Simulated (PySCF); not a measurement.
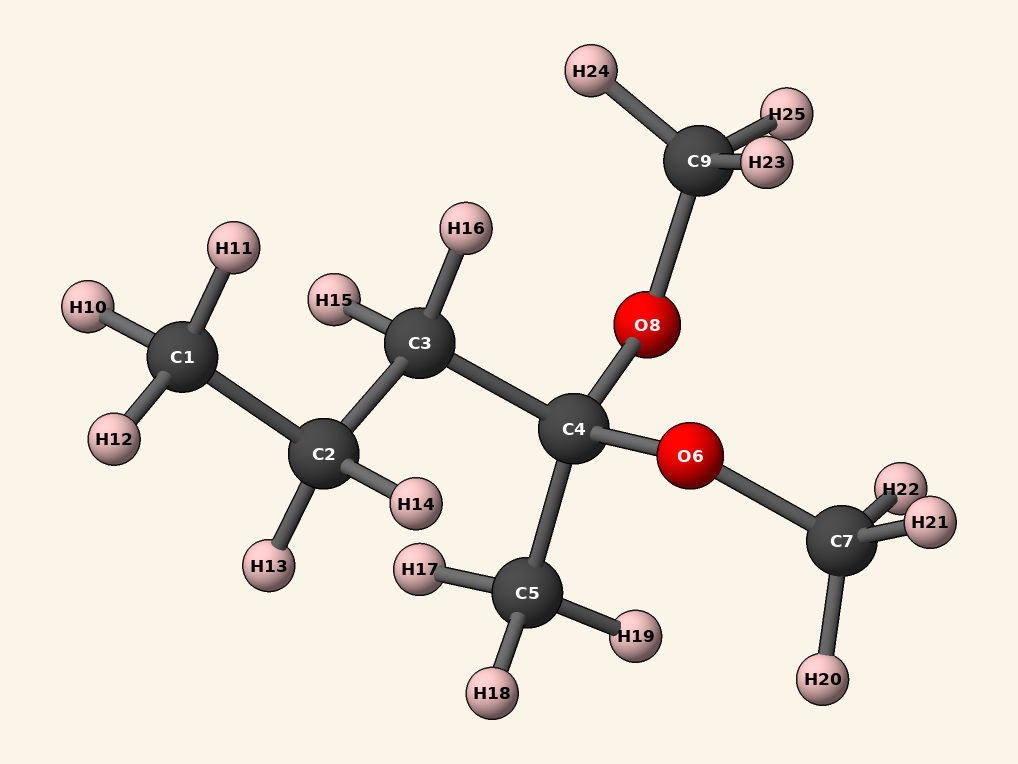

The questions are on isotropic NMR shieldings of the O atoms. The geometry was computed by an optimisation with PBE0-D3(BJ)/def2-SVP. No frequency run is at hand to confirm it as a minimum. Level of theory: GIAO PBE0/pcSseg-1 NMR shielding, non-relativistic, gas phase (PySCF 2.14.0).

List the isotropic NMR shieldings of the O atoms.

```json
{"atom": "O6", "σ (ppm)": "282.4"}
{"atom": "O8", "σ (ppm)": "278.0"}
```

The PBE0/pcSseg-1 NMR shielding run behind this (25 atoms in its input) took 55 s (wall time) on one thread (processor not recorded).
